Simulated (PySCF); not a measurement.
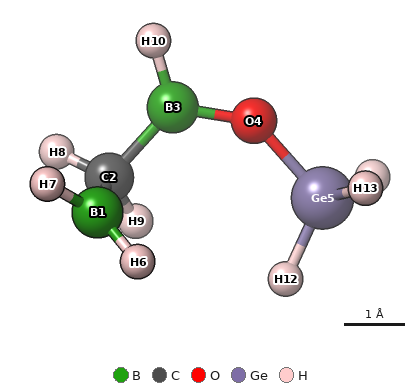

**Figure 1.** The input geometry (ball-and-stick view, seen at a tilt; atoms are numbered from 1 in the order of the input). Sticks mark near contacts. Bond lengths as drawn: B–C 1.55 to 1.59 Å, B–H 1.14 to 1.19 Å, B–O 1.38 Å, C–H 1.08 Å, Ge–H 1.48 to 1.49 Å and Ge–O 1.73 Å.

**Geometry relaxation of CH8B2GeO**

CH8B2GeO, computed with PBE0-D3(BJ)/def2-SVP geometry optimisation, gas phase (PySCF 2.14.0).

It belongs to a series of runs on one base structure; here: H on B replaced by OGeH3.

**Input file**
```
{"job": {"xc": "PBE0", "basis": "def2-SVP", "d3": "d3bj", "grid": 1, "shake": 0.01, "kind": "geom"}, "charge": 0, "multiplicity": 1}
B     -1.772150    -0.051780     1.093470
C     -1.317180     0.070550    -0.386780
B     -0.104180     1.101370    -0.337540
O      1.183690     0.719020    -0.042720
Ge     2.093790    -0.673280     0.418620
H     -1.302790    -0.801500     1.811700
H     -2.592080     0.709020     1.503950
H     -2.054280     0.465000    -1.067230
H     -0.933150    -0.868260    -0.747030
H     -0.251780     2.249040    -0.526130
H      3.106750    -0.782630    -0.655360
H      1.274950    -1.912390     0.565460
H      2.674240    -0.241050     1.723490
```

The first line tells a small driver script what to run in PySCF; the rest is the geometry in Å.

Run on 1 CPU thread, shared host.

Launched with:
```bash
OMP_NUM_THREADS=1 python <driver script> task.json out
```

**Output**
```
step   0  E = -2244.01894609  max force = 0.044513
step   1  E = -2244.02846709  max force = 0.021128
step   2  E = -2244.02957002  max force = 0.008067
step   3  E = -2244.02944197  max force = 0.010668
step   4  E = -2244.03043253  max force = 0.002831
step   5  E = -2244.03046198  max force = 0.000863
step   6  E = -2244.03047250  max force = 0.000628
step   7  E = -2244.03047441  max force = 0.000918
step   8  E = -2244.03047733  max force = 0.000539
step   9  E = -2244.03048194  max force = 0.000340
optimisation converged
```

**Trajectory as extended XYZ (Å, eV, eV/Å), 10 frames, from step=0 to step=9**
```
13
Properties=species:S:1:pos:R:3:forces:R:3 step=0 energy=-61062.86578
B    -1.7721   -0.0518    1.0935   -0.6933   1.2885  -1.6666
C    -1.3172    0.0706   -0.3868    0.4804   0.2374   0.8417
B    -0.1042    1.1014   -0.3375    1.1877  -1.3583   0.4562
O     1.1837    0.7190   -0.0427   -2.2890   1.8578  -0.8117
Ge    2.0938   -0.6733    0.4186    0.5329  -0.6139   0.5000
H    -1.3028   -0.8015    1.8117    0.8709  -1.3248   1.1961
H    -2.5921    0.7090    1.5039   -0.3297   0.2632   0.2782
H    -2.0543    0.4650   -1.0672   -0.6385   0.3970  -0.3231
H    -0.9332   -0.8683   -0.7470    0.4126  -0.8289  -0.3292
H    -0.2518    2.2490   -0.5261   -0.2175   0.9887  -0.2136
H     3.1067   -0.7826   -0.6554    0.8134  -0.2469  -0.7263
H     1.2750   -1.9124    0.5655   -0.5719  -0.7043   0.0304
H     2.6742   -0.2410    1.7235    0.4420   0.0446   0.7678
13
Properties=species:S:1:pos:R:3:forces:R:3 step=1 energy=-61063.12486
B    -1.7799   -0.1041    1.0190    0.1344  -0.2831   0.3135
C    -1.2623   -0.0223   -0.4268    0.0588  -0.1332  -0.2387
B    -0.1479    1.1130   -0.3546    0.0084   0.3705   0.0105
O     1.1339    0.9279   -0.0050    0.7233  -1.0865   0.3229
Ge    2.1052   -0.5749    0.5042   -0.3465   0.6574  -0.3012
H    -1.2714   -0.8908    1.8126   -0.1324   0.1982  -0.1885
H    -2.6304    0.6435    1.4396   -0.0449   0.0504  -0.0039
H    -2.0227    0.3445   -1.1366    0.0388  -0.0207   0.0602
H    -0.8011   -0.9649   -0.7768   -0.0472   0.1153   0.0707
H    -0.4307    2.2764   -0.5946   -0.1083  -0.1325  -0.0268
H     3.1908   -0.7474   -0.5969   -0.2829   0.0575   0.2537
H     1.1802   -1.8164    0.6100    0.1285   0.2523  -0.0378
H     2.7263   -0.1970    1.8702   -0.1299  -0.0456  -0.2347
13
Properties=species:S:1:pos:R:3:forces:R:3 step=2 energy=-61063.15487
B    -1.7114   -0.1185    1.0354   -0.0199  -0.0298   0.0388
C    -1.1885   -0.0328   -0.4134   -0.2496   0.0899  -0.0916
B    -0.1388    1.1664   -0.3612    0.0928  -0.2779   0.0973
O     1.1361    0.9412   -0.0012    0.3901  -0.1586   0.0886
Ge    2.0202   -0.5766    0.4904   -0.1925   0.4148  -0.1244
H    -1.1789   -0.8491    1.8505   -0.0218   0.0397  -0.0714
H    -2.6100    0.5919    1.4265   -0.0048   0.0207  -0.0081
H    -1.9654    0.2749   -1.1301   -0.0593  -0.0360   0.0231
H    -0.6734   -0.9510   -0.7399   -0.0170   0.0581  -0.0058
H    -0.4564    2.3126   -0.6211    0.0196  -0.0910   0.0209
H     3.0966   -0.7702   -0.5849    0.0045  -0.0110   0.0068
H     1.0403   -1.7565    0.5533    0.0480  -0.0056   0.0094
H     2.6196   -0.2447    1.8599    0.0096  -0.0134   0.0165
13
Properties=species:S:1:pos:R:3:forces:R:3 step=3 energy=-61063.15139
B    -1.8058   -0.0991    1.0321   -0.0855   0.1295  -0.1080
C    -1.2497   -0.0340   -0.4091    0.2346   0.0172   0.2047
B    -0.1040    1.0809   -0.3261   -0.0662   0.2344  -0.1190
O     1.1880    0.8898    0.0103   -0.5486   0.1465  -0.1714
Ge    2.1147   -0.5610    0.4789    0.0679  -0.0610   0.1062
H    -1.3554   -0.8725    1.8411    0.0794  -0.1134   0.0817
H    -2.6543    0.6798    1.4120    0.0267  -0.0245  -0.0259
H    -1.9954    0.3400   -1.1253    0.0232   0.0571  -0.0267
H    -0.8040   -0.9805   -0.7419    0.0305  -0.1568  -0.0053
H    -0.4088    2.2241   -0.5883   -0.0008   0.1128   0.0137
H     3.1679   -0.7089   -0.5999    0.2724  -0.0837  -0.2214
H     1.1865   -1.7622    0.5497   -0.1668  -0.2594   0.0264
H     2.7100   -0.2088    1.8305    0.1333   0.0013   0.2450
13
Properties=species:S:1:pos:R:3:forces:R:3 step=4 energy=-61063.17834
B    -1.7788   -0.1006    1.0314    0.0047  -0.0139   0.0163
C    -1.2369   -0.0290   -0.4116    0.0486   0.0198  -0.0001
B    -0.1242    1.1140   -0.3441   -0.0133   0.0510  -0.0145
O     1.1605    0.9058   -0.0011    0.0056  -0.1456  -0.0031
Ge    2.0878   -0.5667    0.4849   -0.0329   0.1109  -0.0206
H    -1.2898   -0.8687    1.8333   -0.0069  -0.0010   0.0104
H    -2.6413    0.6543    1.4222    0.0041  -0.0002  -0.0097
H    -1.9949    0.3257   -1.1265    0.0011   0.0074  -0.0056
H    -0.7712   -0.9706   -0.7427   -0.0021  -0.0101   0.0138
H    -0.4276    2.2626   -0.5996   -0.0016   0.0032   0.0091
H     3.1631   -0.7396   -0.5959   -0.0014  -0.0063   0.0089
H     1.1500   -1.7802    0.5638   -0.0047  -0.0037  -0.0008
H     2.6932   -0.2194    1.8500   -0.0014  -0.0116  -0.0042
13
Properties=species:S:1:pos:R:3:forces:R:3 step=5 energy=-61063.17914
B    -1.7747   -0.0992    1.0343   -0.0239   0.0082   0.0025
C    -1.2328   -0.0278   -0.4092    0.0224   0.0089   0.0036
B    -0.1235    1.1175   -0.3465   -0.0108   0.0042   0.0048
O     1.1602    0.9018   -0.0059    0.0088  -0.0444  -0.0203
Ge    2.0835   -0.5679    0.4814   -0.0036   0.0373   0.0004
H    -1.2911   -0.8638    1.8427    0.0081  -0.0044  -0.0080
H    -2.6396    0.6558    1.4184   -0.0007   0.0062   0.0016
H    -1.9922    0.3240   -1.1243   -0.0057  -0.0029   0.0028
H    -0.7657   -0.9698   -0.7378    0.0007  -0.0020   0.0041
H    -0.4262    2.2667   -0.5996    0.0035   0.0011   0.0060
H     3.1616   -0.7445   -0.5954    0.0026  -0.0033   0.0017
H     1.1439   -1.7805    0.5580   -0.0014  -0.0040  -0.0006
H     2.6866   -0.2248    1.8481   -0.0001  -0.0050   0.0014
13
Properties=species:S:1:pos:R:3:forces:R:3 step=6 energy=-61063.17943
B    -1.7783   -0.0927    1.0368    0.0007   0.0003  -0.0055
C    -1.2339   -0.0253   -0.4062   -0.0058   0.0142  -0.0036
B    -0.1222    1.1167   -0.3483   -0.0066  -0.0108   0.0135
O     1.1616    0.8942   -0.0122   -0.0017   0.0163  -0.0323
Ge    2.0848   -0.5710    0.4782    0.0136  -0.0169   0.0152
H    -1.2942   -0.8601    1.8421   -0.0040  -0.0002   0.0081
H    -2.6411    0.6649    1.4209    0.0026   0.0009   0.0003
H    -1.9933    0.3263   -1.1216   -0.0037  -0.0035  -0.0027
H    -0.7699   -0.9699   -0.7318   -0.0015   0.0016   0.0039
H    -0.4211    2.2671   -0.5997    0.0039   0.0015   0.0036
H     3.1666   -0.7492   -0.5943    0.0034  -0.0001  -0.0027
H     1.1464   -1.7850    0.5537   -0.0007  -0.0033  -0.0014
H     2.6845   -0.2286    1.8465   -0.0003   0.0001   0.0038
13
Properties=species:S:1:pos:R:3:forces:R:3 step=7 energy=-61063.17948
B    -1.7856   -0.0821    1.0412    0.0000   0.0040  -0.0069
C    -1.2381   -0.0215   -0.4014   -0.0100  -0.0035   0.0023
B    -0.1196    1.1129   -0.3499    0.0029  -0.0078   0.0169
O     1.1650    0.8826   -0.0219   -0.0049   0.0408  -0.0338
Ge    2.0912   -0.5776    0.4722    0.0168  -0.0472   0.0206
H    -1.3110   -0.8517    1.8503   -0.0014   0.0027   0.0001
H    -2.6439    0.6831    1.4203    0.0007   0.0023   0.0044
H    -1.9962    0.3317   -1.1176    0.0001  -0.0036  -0.0007
H    -0.7808   -0.9708   -0.7226    0.0000   0.0027   0.0002
H    -0.4118    2.2656   -0.5989    0.0005   0.0006   0.0005
H     3.1795   -0.7531   -0.5947   -0.0020   0.0039  -0.0013
H     1.1571   -1.7958    0.5433    0.0006   0.0018  -0.0028
H     2.6842   -0.2357    1.8439   -0.0032   0.0033   0.0003
13
Properties=species:S:1:pos:R:3:forces:R:3 step=8 energy=-61063.17956
B    -1.7885   -0.0749    1.0441    0.0039   0.0023  -0.0036
C    -1.2402   -0.0197   -0.3985   -0.0085  -0.0066   0.0023
B    -0.1176    1.1107   -0.3511    0.0046  -0.0017   0.0154
O     1.1674    0.8773   -0.0273    0.0014   0.0229  -0.0267
Ge    2.0936   -0.5831    0.4692    0.0038  -0.0277   0.0138
H    -1.3171   -0.8450    1.8547   -0.0017   0.0034   0.0002
H    -2.6437    0.6944    1.4218    0.0008   0.0019   0.0029
H    -1.9977    0.3339   -1.1152    0.0024  -0.0012  -0.0012
H    -0.7865   -0.9715   -0.7172   -0.0002   0.0015   0.0005
H    -0.4067    2.2642   -0.6004   -0.0016  -0.0005  -0.0002
H     3.1856   -0.7551   -0.5945   -0.0021   0.0025   0.0003
H     1.1604   -1.8024    0.5352    0.0005   0.0020  -0.0027
H     2.6809   -0.2414    1.8435   -0.0032   0.0013  -0.0010
13
Properties=species:S:1:pos:R:3:forces:R:3 step=9 energy=-61063.17969
B    -1.7884   -0.0671    1.0476    0.0036   0.0015   0.0013
C    -1.2414   -0.0182   -0.3955   -0.0033  -0.0059   0.0003
B    -0.1151    1.1091   -0.3532   -0.0001   0.0041   0.0124
O     1.1704    0.8736   -0.0329    0.0105  -0.0042  -0.0175
Ge    2.0933   -0.5897    0.4662   -0.0103   0.0032   0.0043
H    -1.3189   -0.8365    1.8601   -0.0003   0.0023   0.0005
H    -2.6404    0.7062    1.4246    0.0011   0.0019   0.0004
H    -1.9986    0.3352   -1.1126    0.0032   0.0014  -0.0012
H    -0.7909   -0.9722   -0.7119   -0.0005  -0.0007   0.0010
H    -0.4019    2.2629   -0.6038   -0.0020  -0.0010  -0.0006
H     3.1896   -0.7585   -0.5933   -0.0001  -0.0007   0.0018
H     1.1588   -1.8081    0.5249    0.0001   0.0001  -0.0019
H     2.6734   -0.2494    1.8439   -0.0019  -0.0021  -0.0008
```

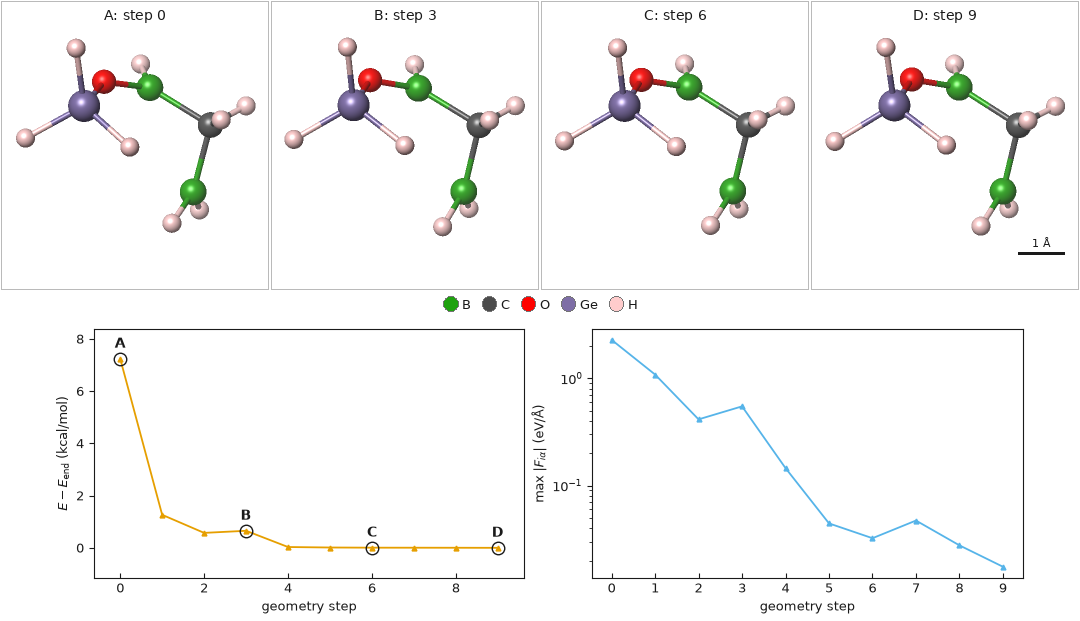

**Figure 2.** Frames of the relaxation (ball-and-stick view, seen at an oblique angle) above the curves, on which the letters mark them (steps are counted from 0).

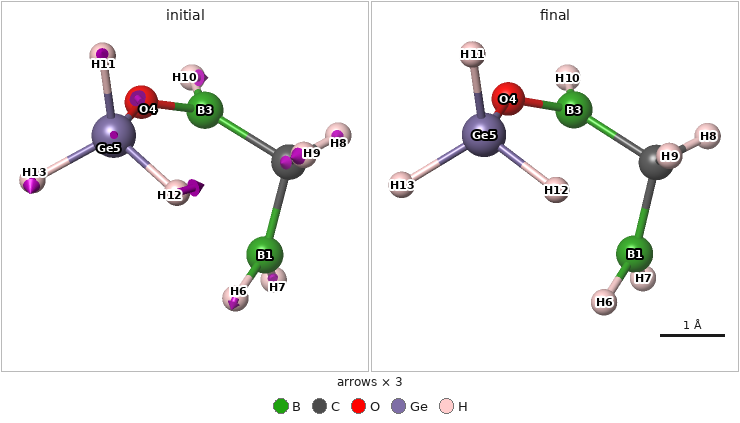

**Figure 3.** Before (left) and after (right) the relaxation, at one scale (ball-and-stick view, seen at an oblique angle). The pink arrows give the displacements, magnified 3 times. The atom that moves furthest after the best rigid fit is H12 (0.20 Å). By element the largest moves are H 0.20 Å, O 0.13 Å, C 0.08 Å, Ge 0.03 Å, B 0.02 Å. Among the contacts that change: O4–Ge5 1.726 → 1.801 Å, B1–H6 1.139 → 1.213 Å, Ge5–H11 1.480 → 1.534 Å, Ge5–H12 1.492 → 1.537 Å. Among the angles that change: B3–O4–Ge5 140.8° → 134.3°, O4–Ge5–H12 114.0° → 110.1°, B1–C2–H8 115.5° → 112.0°. Over 9 geometry steps the energy falls by 7.24 kcal/mol. The largest force component goes from 2.3 to 0.018 eV/Å. (Atoms are counted from 1 in the order of the input.)

**Key numbers**

```json
{"quantity": "outcome", "value": "converged"}
{"quantity": "total energy", "value": "−2244.030482 hartree"}
{"quantity": "dipole moment", "value": "2.18 D"}
{"quantity": "point group", "value": "C1"}
{"quantity": "wall time", "value": "57 s"}
{"quantity": "peak memory", "value": "0.54 GiB"}
```

Hardware: one thread of Arm Neoverse V2. The machine was shared with other jobs.
